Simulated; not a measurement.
# In₂S₂ monolayer: electron bands

In₂S₂ monolayer, a = 3.870 Å in the plane. The plot shows bands computed with PBE (a plane-wave cutoff of 420 eV and 12 × 12 × 1 k-points). Zero is the top of the valence band.

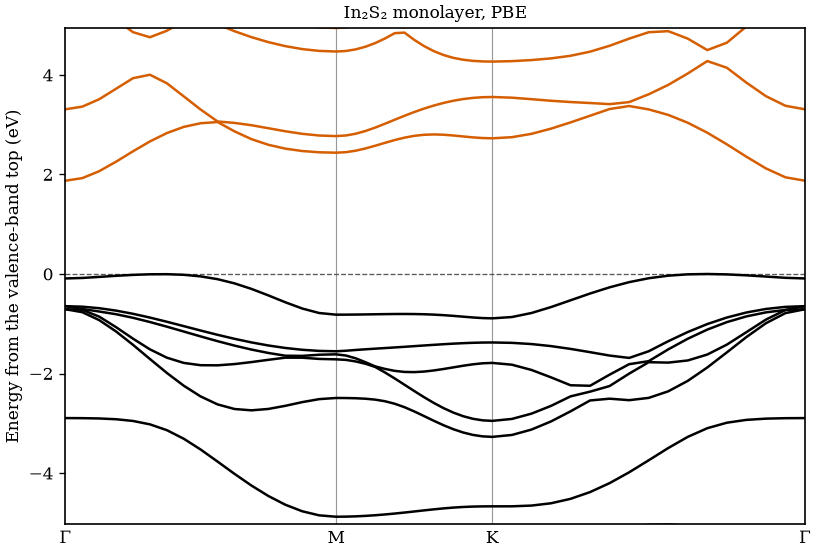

Along this path the valence-band top lies between Γ and K (about 31 % of the way from Γ) and the conduction-band bottom at Γ. That makes an indirect gap of 1.87 eV. Vertical transitions start at 1.96 eV, at Γ. Another maximum, between Γ and M (about 38 % of the way from Γ), lies only 4 meV lower. The uppermost set of filled bands, six in number, spans 4.9 eV on these lines. PBE as a rule gives too small a gap, so the measured one is probably larger. Spin–orbit coupling is left out.

| point | highest filled (eV) | lowest empty (eV) | difference (eV) |
| --- | --- | --- | --- |
| Γ | −0.09 | 1.87 | 1.96 |
| M | −0.82 | 2.44 | 3.25 |
| K | −0.89 | 2.73 | 3.62 |

Measured cost: 62 s on 2 threads of Arm Neoverse N1, shared host (SCF, bands and DOS, PBE-D4, InS, 4 atoms, k-mesh 12×12×1, cutoff 420 eV).
